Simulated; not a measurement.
## CmSi2: single-point calculation

- system: CmSi2 (P6/mmm, 6 atoms in the cell)
- method: DFT, PBE, plane waves, PAW, Ueff = 2 eV on Cm f, spin-polarised

The structure was built on a prototype by a generator; it need not be a known phase. The run did not end well. Figures and captions count atoms from 1; the log counts them from 0 in places.

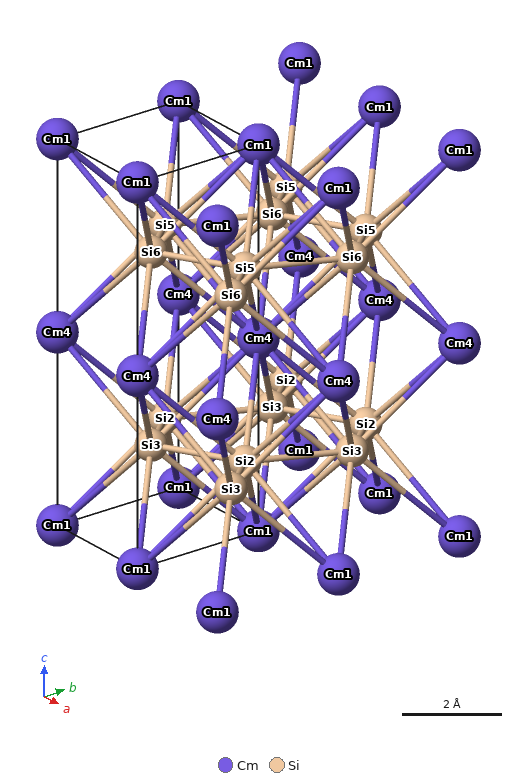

Fig. 1: The structure as given in the input (ball-and-stick view of the cell of the calculation, repeated 2 × 2 × 1, seen slightly off an axis; atoms are numbered from 1 in the order of the input).

### Input
```yaml
crystal:
  lattice:
    - [4.092283055104, -2.886763180836e-11, 0.0]
    - [-2.046141527527, 3.544021085211, 0.0]
    - [0.0, 0.0, 8.0327241743]
  atoms:
    - { symbol: Cm, position: [0.0, 0.0, 0.0], spin: 7.0 }
    - { symbol: Si, position: [0.3333333333333, 0.6666666666667, 0.250000873] }
    - { symbol: Si, position: [0.6666666666667, 0.3333333333333, 0.250000873] }
    - { symbol: Cm, position: [0.0, 0.0, 0.5], spin: -7.0 }
    - { symbol: Si, position: [0.3333333333333, 0.6666666666667, 0.749999127] }
    - { symbol: Si, position: [0.6666666666667, 0.3333333333333, 0.749999127] }
basis:
  ecutwfc: 420
  ecutrho_ratio: 4
kpoints:
  mp_grid: { grid: [8, 8, 4] }
hamiltonian:
  xc: pbe
  hubbard: { sites: [{ species: Cm, l: f, u_eff: 2.0 }] }
scf:
  occupations: { method: gaussian, width: 0.05 }
  max_iter: 5
output:
  forces: true
  stress: true
magnetization:
  spin_polarized: true
```

Run on 2 threads of Arm Neoverse V2, 24 GiB of memory available, shared host.

Run as:
```bash
dft run input.yaml --threads 2 --pin off --max-ram 3072MiB --backend cpu --events-out ev --progress --plain --runs-dir out
```

### The program's output
```
Cm: projections on atomic orbitals take those of the free atom [Xe 4f14 5d10] 5f7 6s2 6p6 6d1 7s2, of charge +0.00 (hamiltonian.pseudopotentials.projection_atoms); the dataset's partial waves leave at most 1.5e-4 of an orbital's norm unspanned inside its sphere
Si: projections on atomic orbitals take those of the free atom [Ne] 3s2 3p2, of charge +0.00 (hamiltonian.pseudopotentials.projection_atoms); the dataset's partial waves leave at most 6.1e-8 of an orbital's norm unspanned inside its sphere
Engine: dft, aarch64-unknown-linux-gnu
Pseudopotentials: kind: paw
Pseudopotential: Cm, paw, valence charge 18, recommended cutoff 420 eV (normal), Cm.paw
Pseudopotential: Si, paw, valence charge 4, recommended cutoff 420 eV (normal), Si.paw
Functional definition: PBE
  parameter kappa = 0.804
  parameter beta = 0.06672455060314922
  exchange = pbe_x(kappa = kappa, mu = beta*pi^2/3)
  correlation = pbe_c(beta = beta)
Crystal: 6 atoms, lattice volume = 116.500 Å³
Basis set: ecut = 420 eV, 2283 PW (Γ), exchange–correlation on 60×60×108 points (8 copies of the dense FFT grid, shifted against one another)
Bands: 40, of which v1, the nominal top of the filled ones, is band 26 counted from 1 (25 counted from 0)
Symmetry: 24 space group operations
Space group: P6/mmm (ITA 191), of the structure as read, at distance tolerance 4.9e-5 Å
Magnetic group: BNS 191.242 (UNI 1472), of the structure as read, at distance tolerance 4.9e-5 Å
k-points: 30 of 256
Non-local potential: Cm, projectors of the file, l = 0: 3, l = 1: 2, l = 2: 2, l = 3: 3
Non-local potential: Si, projectors of the file, l = 0: 2, l = 1: 2, l = 2: 2
PAW form: soft (Blöchl's): semilocal exchange-correlation on the pseudo side does not see the compensation charge
PAW one-centre angular grid: Cm, 590 points (default); XC on 64 Gauss nodes
PAW one-centre angular grid: Si, 110 points (default); XC on 64 Gauss nodes
Initial density: superposition of atomic densities (chi_scale 0.1, normalization cell, long waves kept (reshape's long-wave potential 0.00 eV rms))
Starting moments: Σ|m| = 14 μB on 2 of 6 sites
Starting magnetic order: antiferromagnet; a translation exchanges its spin sublattices: spin-degenerate at every k-point
Initial wavefunctions: pseudopotential atomic-orbital guess
Functional: x = pbe(κ = 0.804, μ = 0.2195149727645171), c = pbe(β = 0.06672455060314922)
WARN: the translation (0, 0, 0.5) carries every atom to within crystal.symmetry.tolerance of an atom of its element with the starting moment reversed, but both spin channels are solved: site 1 translated lies 1.75e-6 (fractional; 1.40e-5 Å) from site 4 (counted from 0 in this solve's list of atoms, which can differ from the deck's where the deck declares a space group, asks for a supercell or sets defects), and one channel is solved only where every such distance is under 5.68e-14 (fractional). A two-channel solve makes about twice the Hamiltonian applications of a one-channel solve. Where the deck types every atom, coordinates typed digit for digit as the partner's plus the translation, between 0 and 1 (0.2553 and 0.7553), lie under that distance; relaxed ones, or ones converted from Cartesian, may not. crystal.symmetry.spin_inversion_symmetry: false solves both channels without this notice (see the input reference for what else it changes)
iter 1 solved again at ethr=2.42e-3 eV; its pass at ethr=3.10e-3 eV (dr2=1.26e0 eV) is discarded
SCF iter   1: F=—  HF=-34934.631096 eV  |F-HF|=—  |Δ(HF+E_count)|=         —  Δρ=1.69e-2 (↑1.69e-2 ↓1.69e-2)  dr2=1.27e0  dr2_m=2.06e-2  M=0.000 μB ∫|m|=14.384 μB  β_m=0.30  ethr=2.42e-3  ⟨swp⟩=1.4  Hψ=13464  notcnv=0
Mixer restart at iter 1: flushing history
preconditioner: auto → Kerker (q_TF=auto, 2.385 Å⁻¹)  [metal: Δε(μ)=0.039 eV  Ē_g=10.638 eV  σ=0.050 eV  W_gap=0.42  n_scr=36 (ndim 8)  ℏωp=23.8 eV  f_vac=0.000  D(μ)=1.54/eV (n_scr^D=2)]
spin=Collinear: Kerker preconditioning applied to the charge; magnetization (m = ρ↑ − ρ↓) channel mixes plain (no charge-response kernel on spin).
SCF iter   2: F=—  HF=-34934.545302 eV  |F-HF|=—  |Δ(HF+E_count)|=   8.58e-2  Δρ=1.21e-2 (↑1.21e-2 ↓1.21e-2)  dr2=6.62e-1  dr2_m=1.06e-2  M=-0.000 μB ∫|m|=14.456 μB  β_m=0.64  ethr=2.42e-3  ⟨swp⟩=2.0  Hψ=3206  notcnv=0
preconditioner: auto → Resta (q_TF=auto, 2.385 Å⁻¹)  ε∞=6.0  [insulator: Δε(μ)=0.049 eV  Ē_g=10.664 eV  σ=0.050 eV  W_gap=0.50  n_scr=36 (ndim 8)  ℏωp=23.8 eV  f_vac=0.000  D(μ)=1.29/eV (n_scr^D=2)  ε∞_Penn≈6.0]
spin=Collinear: Resta preconditioning applied to the charge; magnetization (m = ρ↑ − ρ↓) channel mixes plain (no charge-response kernel on spin).
SCF iter   3: F=—  HF=-34934.410863 eV  |F-HF|=—  |Δ(HF+E_count)|=   1.34e-1  Δρ=2.08e-3 (↑2.08e-3 ↓2.08e-3)  dr2=1.96e-2  dr2_m=5.09e-4  M=0.000 μB ∫|m|=14.632 μB  β_m=0.69  ethr=1.27e-3  ⟨swp⟩=1.0  Hψ=7275  notcnv=0
SCF iter   4: F=—  HF=-34934.413930 eV  |F-HF|=—  |Δ(HF+E_count)|=   3.07e-3  Δρ=1.04e-3 (↑1.04e-3 ↓1.04e-3)  dr2=3.70e-3  dr2_m=4.89e-5  M=-0.000 μB ∫|m|=14.661 μB  β_m=0.84  ethr=3.76e-5  ⟨swp⟩=1.0  Hψ=6789  notcnv=0
SCF iter   5: F=—  HF=-34934.420564 eV  |F-HF|=—  |Δ(HF+E_count)|=   6.63e-3  Δρ=3.25e-4 (↑3.19e-4 ↓3.25e-4)  dr2=2.42e-4  dr2_m=5.60e-5  M=0.000 μB ∫|m|=14.649 μB  β_m=0.92  ethr=7.12e-6  ⟨swp⟩=1.0  Hψ=6903  notcnv=0
```

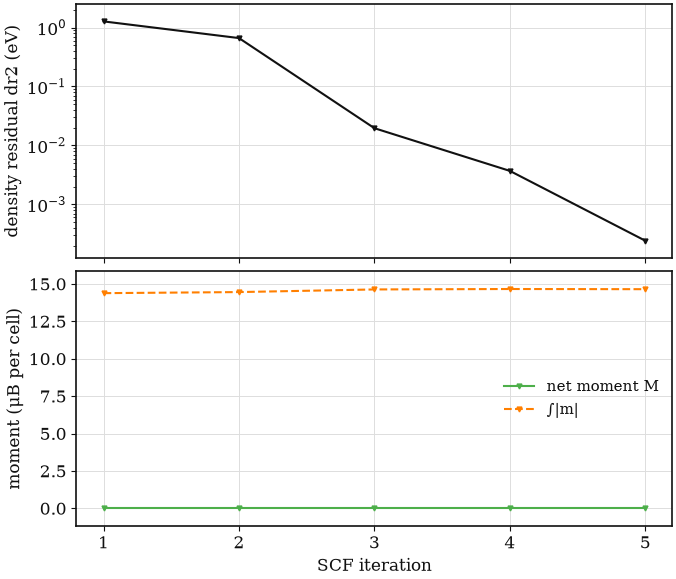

Fig. 2: Convergence of the self-consistent field: density residual dr2 and magnetic moment against the SCF iteration. The residual is still falling at the last step (down to 2.5 × 10⁻⁴), so the run was stopped before it got there. The net moment stays at 0.0 μB per cell.

```
Occupation matrices written to [file]
Error: did not converge after 5 iterations: dr2 = 2.42e-4 (threshold 1.00e-7), under the density mixer `msr1`, which `scf.mixing.algorithm: auto` chose by the deck's other keys (type `scf.mixing.algorithm: msr1` to keep it); raise `scf.max_iter`, which need not help a stalled SCF, or adjust the mixing (`scf.mixing`) or, under a smearing, its width (`scf.occupations.width`, in either direction: another width is another result); this SCF holds its density and magnetisation to the symmetry operations that it keeps, and cannot end on a state that breaks one of them: if the state sought breaks one, re-run with `crystal.symmetry.detect: false`, without `crystal.symmetry.time_reversal: true`, on a non-collinear deck whose state breaks time reversal, with `crystal.symmetry.time_reversal: false` beside it (there exact exchange or a DFT+U term alone can polarise the run; a magnetic state wants starting moments), where the deck allows it (that run may end on another state, and need not converge either); the iterations of this SCF solved its open shells (`scf.mixing.spin_hold`): under `scf.lower_state_search: off` none does, but the run then seeks no lower state either and can end higher; this run sums exchange and correlation on more points than the dense box has (`basis.xc_grid`), where a deck that converges on the dense box may not converge: try another level (where the key is left out runs that use forces, runs that use the stress, dielectric runs by a finite field, finite-displacement phonons, runs of phonons.displacement_patterns under a GGA or a meta-GGA, phonons by method: dfpt, dielectric runs by the response, runs on support functions, runs on PAW files under a meta-GGA or a hybrid on one, runs at kind: all_electron or under a hybrid on a GGA, runs under a text's formulas of a gradient, and runs on PAW files that evaluate rPW86 or Becke's exchange or LYP's correlation can take a finer level, which can go by the root key accuracy; a number is taken as typed), or, where it is served, `1`, the dense box, on which forces and the stress change with where the atoms sit on the grid; a lower level also moves a field's Born charges, by the response (dielectric, § Limitations, in the input reference) or by a finite field; under a meta-GGA, try another mixer (`scf.mixing.algorithm: anderson` or `broyden`); mind that the stability of the state on which such a run converges can go unchecked at the default of `scf.lower_state_search`; see `basis.xc_grid`, Limitations — the other mixer that `auto` picks from is left to try (`scf.mixing.algorithm: broyden`); it can need more iterations, either can converge an SCF that the other leaves open, and the two can end on different states; the input reference at `scf.mixing.algorithm` says more, and from which start to try it
```

### What the run reported

| quantity | value |
| --- | --- |
| outcome | not converged |
| space group (tolerance 0.01 Å) | P6/mmm (191) |
| wall time | 5.8 s (CPU time 11 s) |
| peak memory | 0.58 GiB |

### What went wrong

A setting was made wrong on purpose: too few SCF iterations. The cap is below what the field needs. The run did not converge: “did not converge after 5 iterations: dr2 = 2.42e-4 (threshold 1.00e-7), under the density mixer `msr1`, which `scf.mixing.algorithm: auto` chose by the deck's other keys (type `scf.mixing.algorithm: msr1` to keep it) …” Its last values are not results.
